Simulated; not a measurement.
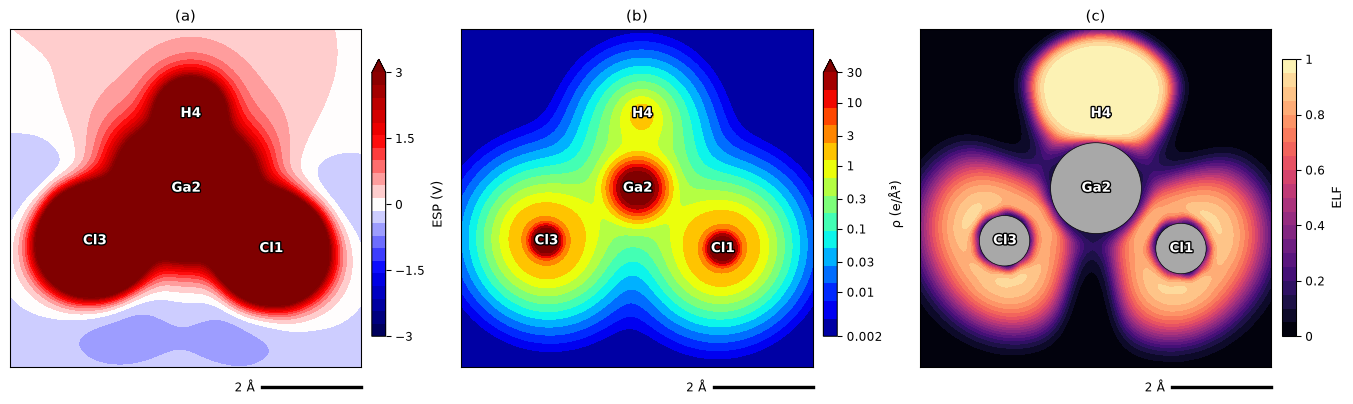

*Cl₂GaH (SMILES [Cl][GaH][Cl]). (a) molecular electrostatic potential; (b) total electron density; (c) electron localisation function on the molecular plane. Grey discs cover the atomic cores in the ELF map.*

Geometry: displaced from PBE0-D4/def2-TZVP; not at a stationary point (largest force 0.6 eV/Å).

Method: RKS PBE0-D4/def2-TZVPP.

Q: What does the map show?

A: Atoms in the plane: Cl, Ga and H. Ga–Cl (2.10 Å): the density is about 0.78 e/Å³ at the midpoint; the ELF peaks at about 0.85 in the valence shell of Cl, 0.9 Å from its nucleus, and is about 0.55 at the midpoint. Ga–H (1.51 Å): ρ is about 1.2 e/Å³ halfway; the ELF climbs to about 1 towards the hydrogen. The ELF also peaks beside Cl1 and Cl3, away from the bonds: lone-pair regions. Outside the dense part of the molecule the potential is most negative (−0.5 V) near Cl3.

Time and hardware: the PBE0-D4/def2-TZVPP run behind this (4 atoms in its input) took 2.8 s of wall time on 2 threads of Arm Neoverse V2. The host was shared with other jobs. The program was a development build.
